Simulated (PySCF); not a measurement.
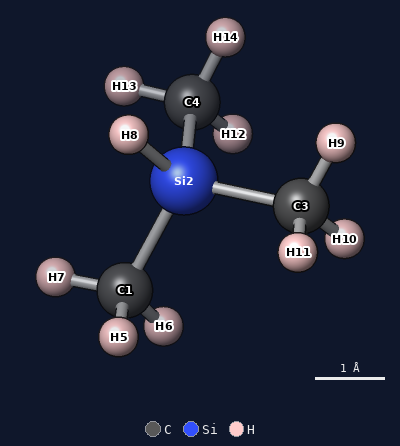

The structure (ball-and-stick view, seen at a tilt; atoms are numbered from 1 in the order of the input). Bond lengths as drawn: C–H 1.10 Å, C–Si 1.88 Å and H–Si 1.50 Å.

# Two runs on C3H10Si

System: C3H10Si (trimethylsilane), SMILES C[SiH](C)C.
Method of run 1: TDDFT LC-wPBE/def2-SVPD, vertical, gas phase, core orbitals frozen in the response (PySCF 2.14.0).

The geometry comes from this level: PBE0-D3(BJ)/def2-SVP. Text and figures count atoms from 1; the logs count them from 0 in places.

**Input file, run 1**
```
{"job": {"kind": "uv", "xc": "LC-wPBE", "basis": "def2-SVPD", "ip": true}, "charge": 0, "multiplicity": 1}
C      0.116510     1.708884    -0.496498
Si    -0.086484     0.108327     0.472900
C     -1.551087    -0.873064    -0.187302
C      1.486631    -0.919839     0.364419
H     -0.790416     2.330380    -0.432638
H      0.308295     1.499925    -1.561277
H      0.960210     2.302923    -0.111669
H     -0.343244     0.445690     1.913121
H     -1.704583    -1.795945     0.393837
H     -1.388321    -1.159579    -1.238754
H     -2.480610    -0.284673    -0.137517
H      1.705983    -1.191750    -0.680581
H      2.352651    -0.364270     0.756935
H      1.393674    -1.851759     0.943934
```

The first line tells a small driver script what to run in PySCF; the rest is the geometry in Å.

Command:
```bash
OMP_NUM_THREADS=1 python <driver script> task.json out
```

Hardware: 1 CPU thread, shared host.

**Output (run 1)**
```
coarse grid: 11088 points
cycle   1  E = -409.4396726726  dE =  1.035e-02  |g| = 2.616e-01  |ddm| = 4.106e+00
cycle   2  E = -409.4562986458  dE = -1.663e-02  |g| = 1.318e-01  |ddm| = 4.727e-01
cycle   3  E = -409.4607558957  dE = -4.457e-03  |g| = 2.806e-02  |ddm| = 2.195e-01
cycle   4  E = -409.4610292661  dE = -2.734e-04  |g| = 2.721e-03  |ddm| = 7.908e-02
cycle   5  E = -409.4610285493  dE =  7.168e-07  |g| = 6.919e-04  |ddm| = 1.361e-02
final grid: 99272 points
cycle   6  E = -409.5307151390  dE = -2.160e-05  |g| = 3.816e-03  |ddm| = 4.787e-02
cycle   7  E = -409.5307172965  dE = -2.157e-06  |g| = 2.534e-03  |ddm| = 1.037e-02
cycle   8  E = -409.5307188765  dE = -1.580e-06  |g| = 1.389e-04  |ddm| = 3.265e-03
cycle   9  E = -409.5307188889  dE = -1.243e-08  |g| = 3.907e-05  |ddm| = 7.765e-04
cycle  10  E = -409.5307188898  dE = -8.789e-10  |g| = 1.121e-05  |ddm| = 1.408e-04
converged SCF energy = -409.5307188898

Static polarisability (au): isotropic 63.845, principal 59.020 66.247 66.268

Singlet excitations
state   eV       nm        f      main configurations
  1   8.9568    138.4   0.12221   H->L 0.76
  2   8.9580    138.4   0.12299   H-1->L 0.76
  3   9.1758    135.1   0.02961   H-2->L 0.76, H-2->L+3 0.12
  4   9.4378    131.4   0.05517   H-2->L+1 0.60, H-2->L+5 0.16
  5   9.4443    131.3   0.05487   H-2->L+2 0.60, H-2->L+6 0.16
  6   9.5618    129.7   0.13552   H->L+1 0.31, H-1->L+2 0.30, H-2->L+3 0.13
  7   9.5999    129.2   0.00003   H-1->L+1 0.27, H->L+2 0.26
  8   9.7400    127.3   0.02128   H->L+2 0.30, H-1->L+1 0.28
  9   9.7439    127.2   0.02227   H-1->L+2 0.31, H->L+1 0.28
 10  10.2676    120.8   0.01635   H->L+3 0.51, H-1->L+3 0.27

Triplet excitations (Tamm-Dancoff, eV): 8.5549 8.5850 8.5869 8.8194
Vertical ionisation energy (delta-SCF) = 10.9365 eV
```

Run 2 used a changed input.

**The two runs side by side**

| quantity | run 1 | run 2 |
| --- | --- | --- |
| outcome | converged | converged |
| total energy (hartree) | −409.530719 | −409.649544 |
| HOMO (eV) | −11.32 | −10.44 |
| LUMO (eV) | 2.34 | 2.24 |
| dipole moment (D) | 0.57 | 0.57 |
| lowest excitation (eV) | 8.96 | 8.49 |
| SCF iterations | 10 | 11 |
| strongest computed line (eV) | 9.56 | 8.50 |
| basis functions | 164 | 164 |
| wall time (shared host) | 67 s | 42 s |

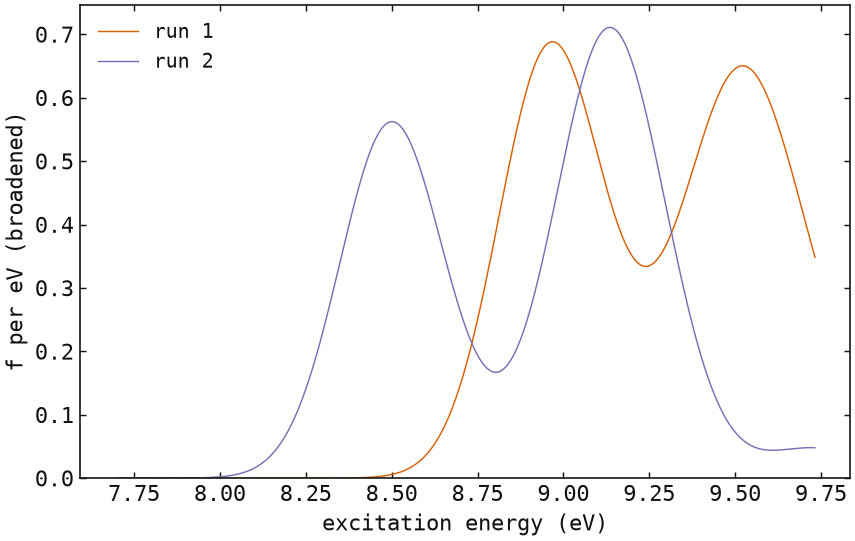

Absorption of the two runs from their computed states, each broadened by a Gaussian of 0.35 eV full width; the range ends where the shorter list of states ends.

What was changed in the input?

The change (lines with − go, lines with + come):
```diff
-"xc": "LC-wPBE"
+"xc": "wB97X-D"
```

The total energies belong to different methods, so their difference says nothing on which is more stable or more accurate. The HOMO goes from −11.32 to −10.44 eV. The LUMO goes from 2.34 to 2.24 eV. The lowest excitation goes from 8.96 to 8.49 eV. The strongest computed line goes from 9.56 to 8.50 eV (the strongest in each run, whichever transition that is). The functional changes from LC-wPBE to wB97X-D. The SCF takes 11 iterations against 10.

**Output (run 2)**
```
coarse grid: 11088 points
cycle   1  E = -409.5637706110  dE = -3.698e-02  |g| = 3.133e-01  |ddm| = 4.168e+00
cycle   2  E = -409.5784463897  dE = -1.468e-02  |g| = 2.159e-01  |ddm| = 6.211e-01
cycle   3  E = -409.5903490004  dE = -1.190e-02  |g| = 1.733e-02  |ddm| = 2.903e-01
cycle   4  E = -409.5904695008  dE = -1.205e-04  |g| = 3.210e-03  |ddm| = 6.079e-02
cycle   5  E = -409.5904731160  dE = -3.615e-06  |g| = 7.199e-04  |ddm| = 1.115e-02
final grid: 99272 points
cycle   6  E = -409.6495410515  dE = -6.651e-05  |g| = 3.073e-03  |ddm| = 1.072e-01
cycle   7  E = -409.6495430174  dE = -1.966e-06  |g| = 1.959e-03  |ddm| = 1.647e-02
cycle   8  E = -409.6495439566  dE = -9.392e-07  |g| = 2.882e-04  |ddm| = 2.916e-03
cycle   9  E = -409.6495439896  dE = -3.298e-08  |g| = 4.801e-05  |ddm| = 1.185e-03
cycle  10  E = -409.6495439906  dE = -1.044e-09  |g| = 1.264e-05  |ddm| = 1.585e-04
cycle  11  E = -409.6495439907  dE = -8.879e-11  |g| = 4.515e-06  |ddm| = 5.170e-05
converged SCF energy = -409.6495439907

Static polarisability (au): isotropic 65.444, principal 60.313 67.997 68.022

Singlet excitations
state   eV       nm        f      main configurations
  1   8.4950    145.9   0.10184   H->L 0.84
  2   8.4962    145.9   0.10252   H-1->L 0.83
  3   8.7042    142.4   0.01330   H-2->L 0.87
  4   9.0940    136.3   0.05954   H-2->L+1 0.77, H-2->L+5 0.10
  5   9.0994    136.3   0.05936   H-2->L+2 0.77, H-2->L+6 0.10
  6   9.1175    136.0   0.08874   H->L+1 0.31, H-1->L+2 0.30, H-1->L+1 0.13
  7   9.1436    135.6   0.00008   H-1->L+1 0.30, H->L+2 0.28, H->L+1 0.13
  8   9.2337    134.3   0.03818   H->L+2 0.39, H-1->L+1 0.36
  9   9.2357    134.2   0.03878   H-1->L+2 0.40, H->L+1 0.35
 10   9.7324    127.4   0.01759   H->L+3 0.55, H-1->L+3 0.33

Triplet excitations (Tamm-Dancoff, eV): 8.2831 8.2839 8.4311 8.7597
Vertical ionisation energy (delta-SCF) = 10.7123 eV
```

Hardware for the timed runs behind this: one thread of Intel Xeon 6975P-C. The machines were shared with other jobs.
